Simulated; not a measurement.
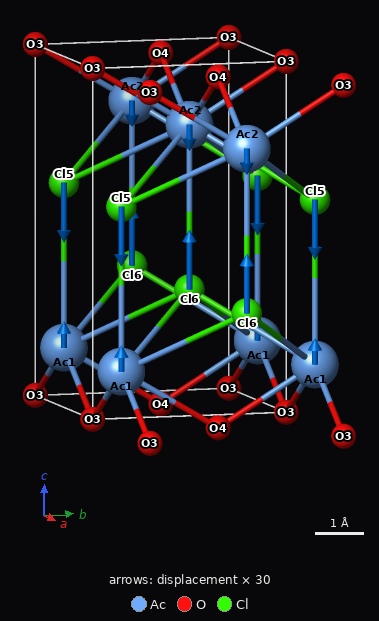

A relaxation of crystalline AcClO (built on the PbFCl type) (coarse preliminary run). The starting structure is drawn; blue arrows show the displacements (the part carried along by the change of the cell is left out), magnified 30 times.

A ball-and-stick model of the cell of the calculation, repeated 2 × 1 × 1 with one cell outlined, seen slightly off an axis.

Case: volume 22.673 Å^3/atom.

Method: DFT PBE, scalar-relativistic, plane waves, PAW.

Input
```yaml
crystal:
  lattice:
    - [4.2668745151, 0.0, 0.0]
    - [0.0, 4.2668745151, 0.0]
    - [0.0, 0.0, 7.4720049993]
  atoms:
    - { symbol: Ac, position: [0.5, 0.0, 0.1702965847] }
    - { symbol: Ac, position: [0.0, 0.5, 0.8297034153] }
    - { symbol: O, position: [0.0, 0.0, 0.0] }
    - { symbol: O, position: [0.5, 0.5, 0.0] }
    - { symbol: Cl, position: [0.5, 0.0, 0.6399251967] }
    - { symbol: Cl, position: [0.0, 0.5, 0.3600748033] }
basis:
  ecutwfc: 600
  ecutrho_ratio: 5
kpoints:
  mp_grid: { grid: [6, 6, 4] }
hamiltonian:
  xc: pbe
scf:
  occupations: { method: gaussian, width: 0.05 }
output:
  forces: true
  stress: true
  eigenvalues: true
relax:
  f_tol: 0.01
  max_steps: 40
  cell: { stress_tol: 0.1, fix: [volume] }
```

Atoms of which element are displaced furthest, and by how much?

Answer. Chlorine: up to 0.043 Å, against 0.019 Å for actinium.

What happened in the run?

Answer. The largest moves relative to the cell, 0.043 Å, are those of Cl5 and Cl6. Cl6 goes along +c. Largest moves by element: Cl 0.043 Å, Ac 0.019 Å. O stays in place. The drawn cell changes at constant volume: a = b 4.267 → 4.305 Å (+0.9 %), c 7.472 → 7.341 Å (−1.8 %). Among the contacts that change: Ac1–Cl5 3.509 → 3.386 Å, Ac1–Cl6 3.334 → 3.358 Å, Ac1–O3 2.484 → 2.499 Å, Ac1–Cl5 (another image) 3.963 → 3.955 Å. The space group stays P4/nmm (No. 129). Over 4 accepted moves (6 points after the start) the energy falls by 1.7 meV per atom. Largest force component: 0.18 eV/Å at the start, 0.00058 eV/Å at the end. The pressure goes from −1.14 to −2.02 GPa. The line search rejected the trial step at point 1 of the run. The SCF was repeated once at an unchanged geometry on a basis and grid sized afresh for the cell, which shifted the energy by less than 0.05 meV per atom at most.

Time and hardware: the PBE fixed-volume relaxation behind this (6 atoms in its input) took 44 s of wall time on 8 threads (processor not recorded). The program was a development build.
